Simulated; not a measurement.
## Molecular dynamics, with input and output: Si$_{2}$H$_{5}$OF$_{3}$ (part 1 of 5)

The run: molecular dynamics of Si$_{2}$H$_{5}$OF$_{3}$. Method and program: RKS PBE/def2-SVP.

It belongs to a series of runs on one base structure; here: dynamics from the highest image of the converged band. Figures and captions count atoms from 1; the log counts them from 0 in places.

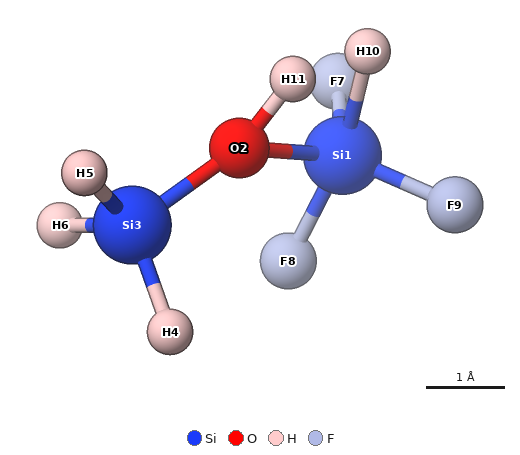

Fig. 1: The structure as given in the input (ball-and-stick view, seen at a tilt; atoms are numbered from 1 in the order of the input). Bond lengths as drawn: F–Si 1.63 to 1.65 Å, H–O 1.15 Å, H–Si 1.49 to 1.68 Å and O–Si 1.74 to 1.82 Å.

Results in brief:

| quantity | value |
| --- | --- |
| outcome | finished |
| mean temperature over the second half | 512 K |
| trajectory | 200 steps, 100 fs |
| ensemble | nve |
| temperature in the input | 100.0 K |
| time step | 0.5 fs |
| potential energy (last step) | −26008.1902 eV |
| mean-field energy (last step) | −26008.1902 eV |
| largest force (length of the vector) (last step) | 1.921 eV/Å |
| hardware | 4 threads of Arm Neoverse V2, 24 GiB of memory available, shared host |
| wall time | 3.2 min (CPU time 12 min) |
| peak memory | 0.16 GiB |

Remarks:

So short a trajectory is not equilibrated.

Input:
```yaml
crystal:
  periodic: [false, false, false]
  atoms:
    - { symbol: Si, position_ang: [0.099581, -0.278424, 0.04672] }
    - { symbol: O, position_ang: [-0.153076, -0.699639, 1.796131] }
    - { symbol: Si, position_ang: [-1.380563, -0.335618, 2.977073] }
    - { symbol: H, position_ang: [-2.693472, -0.832633, 2.464125] }
    - { symbol: H, position_ang: [-0.955458, -1.080177, 4.204294] }
    - { symbol: H, position_ang: [-1.387871, 1.140854, 3.20831] }
    - { symbol: F, position_ang: [1.179159, 0.868366, -0.355674] }
    - { symbol: F, position_ang: [-1.26185, 0.655589, 0.077042] }
    - { symbol: F, position_ang: [-0.349935, -1.318892, -1.119904] }
    - { symbol: H, position_ang: [1.347555, -1.313659, 0.491656] }
    - { symbol: H, position_ang: [0.793029, -1.274471, 1.494129] }
basis:
  gaussian: { orbitals: def2-SVP }
hamiltonian:
  xc: pbe
md:
  timestep: 0.5
  n_steps: 200
  ensemble: nve
  temperature: 100.0
  initial_velocities: maxwell_boltzmann
  seed: 6535
```

Launch command:
```bash
dft run input.yaml --threads 4 --pin off --max-ram 5120MiB --backend cpu --events-out ev --progress --plain --runs-dir out
```

What the program printed:
```
Engine: dft, aarch64-unknown-linux-gnu
Functional definition: PBE
  parameter kappa = 0.804
  parameter beta = 0.06672455060314922
  exchange = pbe_x(kappa = kappa, mu = beta*pi^2/3)
  correlation = pbe_c(beta = beta)
1269 factors; their error is unknown
mean field evaluation 1: about -26000.4400 eV, gradient 6.7e1 eV
mean field evaluation 2: about -25980.3547 eV, gradient 1.3e2 eV
mean field evaluation 4: about -26007.4175 eV, gradient 8.2e0 eV
mean field evaluation 8: about -26007.5339 eV, gradient 1.6e-1 eV
mean field evaluation 16: about -26007.4399 eV, gradient 3.4e-4 eV
mean field -26007.43987749 eV, -955.7557870217 hartree, gradient 4.3e-5 eV, S^2 0.000000; 0 other end points of the search recorded, 0 dependent functions left out
the calculation of the forces begins
reference -26007.43991402 eV, -955.7557883642 hartree; 34, 34 occupied and 83, 83 virtual orbitals, 1269 factors
md step     0: t =     0.00 fs  T =   100.0 K  F+E_penalty+E_count = -26007.43987749 eV  E_kin = 0.116334 eV  conserved = -26007.32354349 eV  (27 SCF iters)
these checks for a lower state are left out or cut short: starts, cluster_reference, orbital_swaps, neighbouring_geometries, increment
1269 factors; their error is unknown
mean field -26007.43798513 eV, -955.7557174789 hartree, gradient 9.5e-6 eV, S^2 0.000000; 0 other end points of the search recorded, 0 dependent functions left out
the calculation of the forces begins
reference -26007.43802169 eV, -955.7557188225 hartree; 34, 34 occupied and 83, 83 virtual orbitals, 1269 factors
md step     1: t =     0.50 fs  T =    98.4 K  F+E_penalty+E_count = -26007.43798513 eV  E_kin = 0.114456 eV  conserved = -26007.32352873 eV  (31 SCF iters)
[... from here on the SCF iterations and repeated set-up lines of each step are left out, up to the last step ...]
md step     2: t =     1.00 fs  T =    93.8 K  F+E_penalty+E_count = -26007.43256448 eV  E_kin = 0.109078 eV  conserved = -26007.32348650 eV  (31 SCF iters)
md step     3: t =     1.50 fs  T =    86.7 K  F+E_penalty+E_count = -26007.42428325 eV  E_kin = 0.100860 eV  conserved = -26007.32342280 eV  (31 SCF iters)
md step     4: t =     2.00 fs  T =    78.1 K  F+E_penalty+E_count = -26007.41414770 eV  E_kin = 0.090801 eV  conserved = -26007.32334711 eV  (31 SCF iters)
md step     5: t =     2.50 fs  T =    68.8 K  F+E_penalty+E_count = -26007.40335260 eV  E_kin = 0.080081 eV  conserved = -26007.32327122 eV  (32 SCF iters)
md step     6: t =     3.00 fs  T =    60.1 K  F+E_penalty+E_count = -26007.39309551 eV  E_kin = 0.069889 eV  conserved = -26007.32320699 eV  (32 SCF iters)
md step     7: t =     3.50 fs  T =    52.6 K  F+E_penalty+E_count = -26007.38438963 eV  E_kin = 0.061225 eV  conserved = -26007.32316423 eV  (23 SCF iters)
md step     8: t =     4.00 fs  T =    47.1 K  F+E_penalty+E_count = -26007.37791205 eV  E_kin = 0.054764 eV  conserved = -26007.32314807 eV  (23 SCF iters)
md step     9: t =     4.50 fs  T =    43.6 K  F+E_penalty+E_count = -26007.37392087 eV  E_kin = 0.050762 eV  conserved = -26007.32315850 eV  (23 SCF iters)
md step    10: t =     5.00 fs  T =    42.2 K  F+E_penalty+E_count = -26007.37225445 eV  E_kin = 0.049064 eV  conserved = -26007.32319057 eV  (23 SCF iters)
md step    11: t =     5.50 fs  T =    42.3 K  F+E_penalty+E_count = -26007.37240772 eV  E_kin = 0.049172 eV  conserved = -26007.32323603 eV  (31 SCF iters)
md step    12: t =     6.00 fs  T =    43.3 K  F+E_penalty+E_count = -26007.37366030 eV  E_kin = 0.050375 eV  conserved = -26007.32328503 eV  (31 SCF iters)
md step    13: t =     6.50 fs  T =    44.6 K  F+E_penalty+E_count = -26007.37522635 eV  E_kin = 0.051896 eV  conserved = -26007.32332992 eV  (31 SCF iters)
md step    14: t =     7.00 fs  T =    45.6 K  F+E_penalty+E_count = -26007.37638838 eV  E_kin = 0.053025 eV  conserved = -26007.32336384 eV  (31 SCF iters)
md step    15: t =     7.50 fs  T =    45.7 K  F+E_penalty+E_count = -26007.37660346 eV  E_kin = 0.053221 eV  conserved = -26007.32338296 eV  (31 SCF iters)
md step    16: t =     8.00 fs  T =    44.9 K  F+E_penalty+E_count = -26007.37556706 eV  E_kin = 0.052181 eV  conserved = -26007.32338647 eV  (31 SCF iters)
md step    17: t =     8.50 fs  T =    42.9 K  F+E_penalty+E_count = -26007.37323503 eV  E_kin = 0.049861 eV  conserved = -26007.32337388 eV  (31 SCF iters)
md step    18: t =     9.00 fs  T =    39.9 K  F+E_penalty+E_count = -26007.36981727 eV  E_kin = 0.046469 eV  conserved = -26007.32334778 eV  (28 SCF iters)
md step    19: t =     9.50 fs  T =    36.5 K  F+E_penalty+E_count = -26007.36573905 eV  E_kin = 0.042427 eV  conserved = -26007.32331232 eV  (32 SCF iters)
md step    20: t =    10.00 fs  T =    32.9 K  F+E_penalty+E_count = -26007.36157975 eV  E_kin = 0.038308 eV  conserved = -26007.32327212 eV  (32 SCF iters)
md step    21: t =    10.50 fs  T =    29.9 K  F+E_penalty+E_count = -26007.35799352 eV  E_kin = 0.034760 eV  conserved = -26007.32323303 eV  (31 SCF iters)
md step    22: t =    11.00 fs  T =    27.9 K  F+E_penalty+E_count = -26007.35561343 eV  E_kin = 0.032412 eV  conserved = -26007.32320138 eV  (32 SCF iters)
md step    23: t =    11.50 fs  T =    27.3 K  F+E_penalty+E_count = -26007.35494952 eV  E_kin = 0.031766 eV  conserved = -26007.32318315 eV  (33 SCF iters)
md step    24: t =    12.00 fs  T =    28.5 K  F+E_penalty+E_count = -26007.35629492 eV  E_kin = 0.033112 eV  conserved = -26007.32318257 eV  (24 SCF iters)
md step    25: t =    12.50 fs  T =    31.3 K  F+E_penalty+E_count = -26007.35965952 eV  E_kin = 0.036458 eV  conserved = -26007.32320121 eV  (24 SCF iters)
md step    26: t =    13.00 fs  T =    35.7 K  F+E_penalty+E_count = -26007.36474922 eV  E_kin = 0.041512 eV  conserved = -26007.32323686 eV  (32 SCF iters)
md step    27: t =    13.50 fs  T =    41.0 K  F+E_penalty+E_count = -26007.37100300 eV  E_kin = 0.047719 eV  conserved = -26007.32328356 eV  (33 SCF iters)
md step    28: t =    14.00 fs  T =    46.7 K  F+E_penalty+E_count = -26007.37768761 eV  E_kin = 0.054355 eV  conserved = -26007.32333267 eV  (31 SCF iters)
md step    29: t =    14.50 fs  T =    52.1 K  F+E_penalty+E_count = -26007.38403426 eV  E_kin = 0.060660 eV  conserved = -26007.32337440 eV  (32 SCF iters)
md step    30: t =    15.00 fs  T =    56.7 K  F+E_penalty+E_count = -26007.38939194 eV  E_kin = 0.065992 eV  conserved = -26007.32340042 eV  (32 SCF iters)
md step    31: t =    15.50 fs  T =    60.1 K  F+E_penalty+E_count = -26007.39336262 eV  E_kin = 0.069958 eV  conserved = -26007.32340462 eV  (32 SCF iters)
md step    32: t =    16.00 fs  T =    62.3 K  F+E_penalty+E_count = -26007.39589191 eV  E_kin = 0.072506 eV  conserved = -26007.32338558 eV  (32 SCF iters)
md step    33: t =    16.50 fs  T =    63.6 K  F+E_penalty+E_count = -26007.39729030 eV  E_kin = 0.073943 eV  conserved = -26007.32334698 eV  (32 SCF iters)
md step    34: t =    17.00 fs  T =    64.4 K  F+E_penalty+E_count = -26007.39817750 eV  E_kin = 0.074881 eV  conserved = -26007.32329646 eV  (32 SCF iters)
md step    35: t =    17.50 fs  T =    65.4 K  F+E_penalty+E_count = -26007.39935947 eV  E_kin = 0.076116 eV  conserved = -26007.32324351 eV  (32 SCF iters)
md step    36: t =    18.00 fs  T =    67.4 K  F+E_penalty+E_count = -26007.40166631 eV  E_kin = 0.078466 eV  conserved = -26007.32320015 eV  (28 SCF iters)
md step    37: t =    18.50 fs  T =    71.0 K  F+E_penalty+E_count = -26007.40577739 eV  E_kin = 0.082602 eV  conserved = -26007.32317511 eV  (31 SCF iters)
md step    38: t =    19.00 fs  T =    76.4 K  F+E_penalty+E_count = -26007.41208280 eV  E_kin = 0.088910 eV  conserved = -26007.32317304 eV  (32 SCF iters)
md step    39: t =    19.50 fs  T =    83.7 K  F+E_penalty+E_count = -26007.42060524 eV  E_kin = 0.097410 eV  conserved = -26007.32319551 eV  (32 SCF iters)
md step    40: t =    20.00 fs  T =    92.6 K  F+E_penalty+E_count = -26007.43098831 eV  E_kin = 0.107749 eV  conserved = -26007.32323898 eV  (31 SCF iters)
md step    41: t =    20.50 fs  T =   102.5 K  F+E_penalty+E_count = -26007.44255113 eV  E_kin = 0.119253 eV  conserved = -26007.32329794 eV  (31 SCF iters)
md step    42: t =    21.00 fs  T =   112.6 K  F+E_penalty+E_count = -26007.45438313 eV  E_kin = 0.131019 eV  conserved = -26007.32336454 eV  (31 SCF iters)
md step    43: t =    21.50 fs  T =   122.1 K  F+E_penalty+E_count = -26007.46547112 eV  E_kin = 0.142040 eV  conserved = -26007.32343112 eV  (31 SCF iters)
md step    44: t =    22.00 fs  T =   130.1 K  F+E_penalty+E_count = -26007.47484944 eV  E_kin = 0.151364 eV  conserved = -26007.32348522 eV  (31 SCF iters)
md step    45: t =    22.50 fs  T =   136.1 K  F+E_penalty+E_count = -26007.48180136 eV  E_kin = 0.158291 eV  conserved = -26007.32351032 eV  (30 SCF iters)
md step    46: t =    23.00 fs  T =   139.8 K  F+E_penalty+E_count = -26007.48611555 eV  E_kin = 0.162627 eV  conserved = -26007.32348826 eV  (30 SCF iters)
md step    47: t =    23.50 fs  T =   141.8 K  F+E_penalty+E_count = -26007.48835685 eV  E_kin = 0.164952 eV  conserved = -26007.32340484 eV  (30 SCF iters)
md step    48: t =    24.00 fs  T =   143.3 K  F+E_penalty+E_count = -26007.49002906 eV  E_kin = 0.166761 eV  conserved = -26007.32326821 eV  (31 SCF iters)
md step    49: t =    24.50 fs  T =   146.4 K  F+E_penalty+E_count = -26007.49340743 eV  E_kin = 0.170290 eV  conserved = -26007.32311743 eV  (30 SCF iters)
md step    50: t =    25.00 fs  T =   152.9 K  F+E_penalty+E_count = -26007.50090328 eV  E_kin = 0.177886 eV  conserved = -26007.32301765 eV  (30 SCF iters)
md step    51: t =    25.50 fs  T =   164.2 K  F+E_penalty+E_count = -26007.51407768 eV  E_kin = 0.191050 eV  conserved = -26007.32302750 eV  (31 SCF iters)
md step    52: t =    26.00 fs  T =   180.2 K  F+E_penalty+E_count = -26007.53278701 eV  E_kin = 0.209627 eV  conserved = -26007.32316025 eV  (30 SCF iters)
md step    53: t =    26.50 fs  T =   199.1 K  F+E_penalty+E_count = -26007.55502479 eV  E_kin = 0.231657 eV  conserved = -26007.32336733 eV  (30 SCF iters)
md step    54: t =    27.00 fs  T =   218.4 K  F+E_penalty+E_count = -26007.57765812 eV  E_kin = 0.254089 eV  conserved = -26007.32356867 eV  (29 SCF iters)
md step    55: t =    27.50 fs  T =   235.5 K  F+E_penalty+E_count = -26007.59765273 eV  E_kin = 0.273957 eV  conserved = -26007.32369573 eV  (28 SCF iters)
md step    56: t =    28.00 fs  T =   248.8 K  F+E_penalty+E_count = -26007.61312667 eV  E_kin = 0.289405 eV  conserved = -26007.32372165 eV  (29 SCF iters)
md step    57: t =    28.50 fs  T =   258.0 K  F+E_penalty+E_count = -26007.62377910 eV  E_kin = 0.300117 eV  conserved = -26007.32366191 eV  (29 SCF iters)
md step    58: t =    29.00 fs  T =   264.0 K  F+E_penalty+E_count = -26007.63066994 eV  E_kin = 0.307115 eV  conserved = -26007.32355535 eV  (29 SCF iters)
md step    59: t =    29.50 fs  T =   268.3 K  F+E_penalty+E_count = -26007.63561256 eV  E_kin = 0.312167 eV  conserved = -26007.32344583 eV  (29 SCF iters)
md step    60: t =    30.00 fs  T =   272.6 K  F+E_penalty+E_count = -26007.64047068 eV  E_kin = 0.317101 eV  conserved = -26007.32336966 eV  (29 SCF iters)
md step    61: t =    30.50 fs  T =   277.8 K  F+E_penalty+E_count = -26007.64656192 eV  E_kin = 0.323213 eV  conserved = -26007.32334924 eV  (29 SCF iters)
md step    62: t =    31.00 fs  T =   284.4 K  F+E_penalty+E_count = -26007.65428247 eV  E_kin = 0.330891 eV  conserved = -26007.32339173 eV  (29 SCF iters)
md step    63: t =    31.50 fs  T =   291.9 K  F+E_penalty+E_count = -26007.66301783 eV  E_kin = 0.339539 eV  conserved = -26007.32347926 eV  (28 SCF iters)
md step    64: t =    32.00 fs  T =   299.0 K  F+E_penalty+E_count = -26007.67142735 eV  E_kin = 0.347855 eV  conserved = -26007.32357206 eV  (28 SCF iters)
md step    65: t =    32.50 fs  T =   304.7 K  F+E_penalty+E_count = -26007.67809918 eV  E_kin = 0.354488 eV  conserved = -26007.32361128 eV  (28 SCF iters)
md step    66: t =    33.00 fs  T =   308.5 K  F+E_penalty+E_count = -26007.68244213 eV  E_kin = 0.358891 eV  conserved = -26007.32355075 eV  (28 SCF iters)
md step    67: t =    33.50 fs  T =   311.1 K  F+E_penalty+E_count = -26007.68536833 eV  E_kin = 0.361972 eV  conserved = -26007.32339665 eV  (28 SCF iters)
md step    68: t =    34.00 fs  T =   314.6 K  F+E_penalty+E_count = -26007.68917412 eV  E_kin = 0.365946 eV  conserved = -26007.32322793 eV  (28 SCF iters)
md step    69: t =    34.50 fs  T =   320.8 K  F+E_penalty+E_count = -26007.69633297 eV  E_kin = 0.373170 eV  conserved = -26007.32316280 eV  (27 SCF iters)
md step    70: t =    35.00 fs  T =   330.5 K  F+E_penalty+E_count = -26007.70774914 eV  E_kin = 0.384478 eV  conserved = -26007.32327115 eV  (28 SCF iters)
md step    71: t =    35.50 fs  T =   342.3 K  F+E_penalty+E_count = -26007.72174020 eV  E_kin = 0.398229 eV  conserved = -26007.32351101 eV  (27 SCF iters)
md step    72: t =    36.00 fs  T =   353.2 K  F+E_penalty+E_count = -26007.73465940 eV  E_kin = 0.410904 eV  conserved = -26007.32375500 eV  (28 SCF iters)
md step    73: t =    36.50 fs  T =   360.1 K  F+E_penalty+E_count = -26007.74278207 eV  E_kin = 0.418902 eV  conserved = -26007.32388013 eV  (29 SCF iters)
md step    74: t =    37.00 fs  T =   361.3 K  F+E_penalty+E_count = -26007.74415044 eV  E_kin = 0.420311 eV  conserved = -26007.32383927 eV  (29 SCF iters)
md step    75: t =    37.50 fs  T =   357.3 K  F+E_penalty+E_count = -26007.73932787 eV  E_kin = 0.415661 eV  conserved = -26007.32366699 eV  (27 SCF iters)
md step    76: t =    38.00 fs  T =   350.3 K  F+E_penalty+E_count = -26007.73094125 eV  E_kin = 0.407504 eV  conserved = -26007.32343752 eV  (30 SCF iters)
md step    77: t =    38.50 fs  T =   343.3 K  F+E_penalty+E_count = -26007.72255598 eV  E_kin = 0.399330 eV  conserved = -26007.32322628 eV  (30 SCF iters)
md step    78: t =    39.00 fs  T =   339.0 K  F+E_penalty+E_count = -26007.71748204 eV  E_kin = 0.394393 eV  conserved = -26007.32308952 eV  (30 SCF iters)
md step    79: t =    39.50 fs  T =   339.4 K  F+E_penalty+E_count = -26007.71787281 eV  E_kin = 0.394817 eV  conserved = -26007.32305594 eV  (30 SCF iters)
md step    80: t =    40.00 fs  T =   344.8 K  F+E_penalty+E_count = -26007.72425984 eV  E_kin = 0.401135 eV  conserved = -26007.32312530 eV  (30 SCF iters)
md step    81: t =    40.50 fs  T =   354.4 K  F+E_penalty+E_count = -26007.73555856 eV  E_kin = 0.412289 eV  conserved = -26007.32326923 eV  (30 SCF iters)
md step    82: t =    41.00 fs  T =   366.3 K  F+E_penalty+E_count = -26007.74954639 eV  E_kin = 0.426116 eV  conserved = -26007.32343080 eV  (30 SCF iters)
md step    83: t =    41.50 fs  T =   378.4 K  F+E_penalty+E_count = -26007.76377195 eV  E_kin = 0.440234 eV  conserved = -26007.32353834 eV  (29 SCF iters)
md step    84: t =    42.00 fs  T =   389.5 K  F+E_penalty+E_count = -26007.77666822 eV  E_kin = 0.453133 eV  conserved = -26007.32353524 eV  (29 SCF iters)
md step    85: t =    42.50 fs  T =   399.7 K  F+E_penalty+E_count = -26007.78838065 eV  E_kin = 0.464957 eV  conserved = -26007.32342392 eV  (29 SCF iters)
md step    86: t =    43.00 fs  T =   410.4 K  F+E_penalty+E_count = -26007.80066693 eV  E_kin = 0.477378 eV  conserved = -26007.32328846 eV  (29 SCF iters)
md step    87: t =    43.50 fs  T =   423.2 K  F+E_penalty+E_count = -26007.81558330 eV  E_kin = 0.492327 eV  conserved = -26007.32325586 eV  (29 SCF iters)
md step    88: t =    44.00 fs  T =   438.6 K  F+E_penalty+E_count = -26007.83358713 eV  E_kin = 0.510188 eV  conserved = -26007.32339949 eV  (28 SCF iters)
md step    89: t =    44.50 fs  T =   454.5 K  F+E_penalty+E_count = -26007.85245765 eV  E_kin = 0.528784 eV  conserved = -26007.32367395 eV  (29 SCF iters)
md step    90: t =    45.00 fs  T =   467.7 K  F+E_penalty+E_count = -26007.86801104 eV  E_kin = 0.544074 eV  conserved = -26007.32393707 eV  (29 SCF iters)
md step    91: t =    45.50 fs  T =   474.6 K  F+E_penalty+E_count = -26007.87621206 eV  E_kin = 0.552155 eV  conserved = -26007.32405675 eV  (30 SCF iters)
md step    92: t =    46.00 fs  T =   473.8 K  F+E_penalty+E_count = -26007.87520456 eV  E_kin = 0.551222 eV  conserved = -26007.32398277 eV  (30 SCF iters)
md step    93: t =    46.50 fs  T =   466.2 K  F+E_penalty+E_count = -26007.86611419 eV  E_kin = 0.542359 eV  conserved = -26007.32375552 eV  (29 SCF iters)
md step    94: t =    47.00 fs  T =   454.7 K  F+E_penalty+E_count = -26007.85246653 eV  E_kin = 0.529000 eV  conserved = -26007.32346610 eV  (27 SCF iters)
md step    95: t =    47.50 fs  T =   443.2 K  F+E_penalty+E_count = -26007.83879673 eV  E_kin = 0.515586 eV  conserved = -26007.32321026 eV  (30 SCF iters)
md step    96: t =    48.00 fs  T =   435.0 K  F+E_penalty+E_count = -26007.82913576 eV  E_kin = 0.506074 eV  conserved = -26007.32306167 eV  (30 SCF iters)
md step    97: t =    48.50 fs  T =   432.2 K  F+E_penalty+E_count = -26007.82582480 eV  E_kin = 0.502765 eV  conserved = -26007.32305974 eV  (29 SCF iters)
md step    98: t =    49.00 fs  T =   434.7 K  F+E_penalty+E_count = -26007.82888230 eV  E_kin = 0.505679 eV  conserved = -26007.32320372 eV  (30 SCF iters)
md step    99: t =    49.50 fs  T =   440.6 K  F+E_penalty+E_count = -26007.83602544 eV  E_kin = 0.512574 eV  conserved = -26007.32345126 eV  (30 SCF iters)
md step   100: t =    50.00 fs  T =   446.7 K  F+E_penalty+E_count = -26007.84337008 eV  E_kin = 0.519650 eV  conserved = -26007.32372024 eV  (30 SCF iters)
md step   101: t =    50.50 fs  T =   449.4 K  F+E_penalty+E_count = -26007.84673458 eV  E_kin = 0.522826 eV  conserved = -26007.32390862 eV  (30 SCF iters)
md step   102: t =    51.00 fs  T =   446.4 K  F+E_penalty+E_count = -26007.84323610 eV  E_kin = 0.519305 eV  conserved = -26007.32393127 eV  (30 SCF iters)
md step   103: t =    51.50 fs  T =   437.4 K  F+E_penalty+E_count = -26007.83256951 eV  E_kin = 0.508797 eV  conserved = -26007.32377282 eV  (30 SCF iters)
md step   104: t =    52.00 fs  T =   424.3 K  F+E_penalty+E_count = -26007.81717997 eV  E_kin = 0.493661 eV  conserved = -26007.32351940 eV  (30 SCF iters)
md step   105: t =    52.50 fs  T =   410.5 K  F+E_penalty+E_count = -26007.80091513 eV  E_kin = 0.477593 eV  conserved = -26007.32332253 eV  (30 SCF iters)
md step   106: t =    53.00 fs  T =   398.4 K  F+E_penalty+E_count = -26007.78676020 eV  E_kin = 0.463469 eV  conserved = -26007.32329098 eV  (30 SCF iters)
md step   107: t =    53.50 fs  T =   388.4 K  F+E_penalty+E_count = -26007.77520175 eV  E_kin = 0.451792 eV  conserved = -26007.32341003 eV  (29 SCF iters)
md step   108: t =    54.00 fs  T =   379.0 K  F+E_penalty+E_count = -26007.76442680 eV  E_kin = 0.440866 eV  conserved = -26007.32356095 eV  (30 SCF iters)
```
